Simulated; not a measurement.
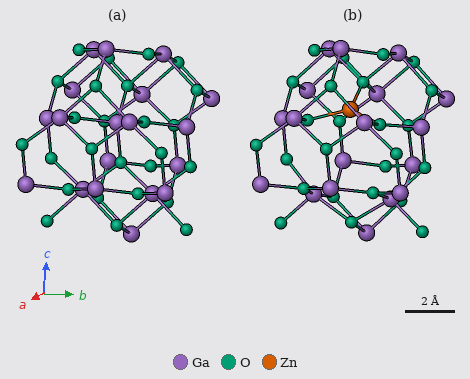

Left: perfect Ga$_{2}$O$_{3}$. Right: the same region with a pair of point defects, after relaxing the atoms in a supercell of 120 sites. Style: ball-and-stick. Shown: the atoms within 4.7 Å of one point, slightly off an axis.

These are results of DFT, PBEsol, PAW, plane waves, not measurements. (plane-wave cutoff 420 eV; k-point mesh 1 × 1 × 1; mesh shifted by (0.25, 0.25, 0.25); collinear spin) Fermi-Dirac smearing of 0.01 eV. A uniform background neutralises the charged cell. The axes drawn are those of the host's conventional cell.

Question: Which defect is it?

Answer: A gallium atom is replaced by zinc and an oxygen atom is taken out (a vacancy), the two sites 1.8 Å apart.

The charge state of the cell is +1.

Question: What does the relaxation do around it?

Answer: In the host the Ga atom has 4 O at 1.83 to 1.88 Å; the Zn atom ends with 3 O at 1.84 to 1.86 Å. Around the empty O site the host had 3 Ga at 1.83 to 1.95 Å; after relaxation the nearest atoms are 2 Ga at 2.21 Å, 1 Zn at 2.47 Å, 1 O at 2.48 Å. Of the host's atoms, a gallium atom moves furthest from its site, by 0.27 Å. The Zn atom itself moves 0.64 Å from where it was put. The cell ends without a net magnetic moment.

Limits of the set-up: the cell is charged, on a uniform background, and energies carry no finite-size correction.

Cost: the PBEsol relaxation behind this (119 atoms in its input) took 12 s (wall time) on one NVIDIA GB200 GPU, with 8 threads of Arm Neoverse V2. The command was `dft run in.yaml --threads 8 --pin off --max-ram 118750MiB --runs-dir r --events-out ev --progress --plain --backend cuda --devices 0, --max-vram 170GiB`. The machine was shared with other jobs. The program was a development build.
